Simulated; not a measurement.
# States layer by layer in four layers of honeycomb SnTe

The density of states of four layers of honeycomb SnTe, projected onto the atoms of each layer (PBE-D3(BJ), 12 × 12 k-points in the plane). Symbols along the top name the layers, the dashed line is the Fermi level. The brightest or darkest 1 % of values share one colour.

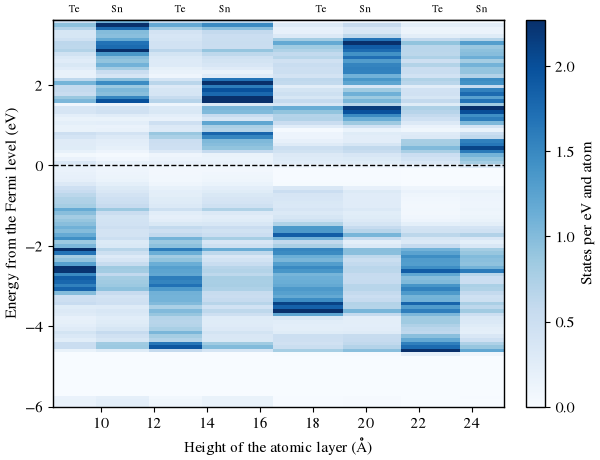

Within 1 eV of the Fermi level the Sn layer at 24.4 Å has the most states, 0.57 per eV and atom, and several layers, among them the Te one at 18.3 Å, the fewest, 0.23. Only some of the empty bands were computed, so the map stops below the last of them and may lack states near its top. Spin–orbit coupling is left out. Whether such a sheet can be made isn't tested here.

Measured cost: 56 s on 4 threads of Intel Xeon Platinum 8375C at 2.90GHz (Ice Lake), shared host (SCF, bands and DOS, PBE-D3(BJ), SnTe, 8 atoms, k-mesh 12×12×1, cutoff 420 eV).
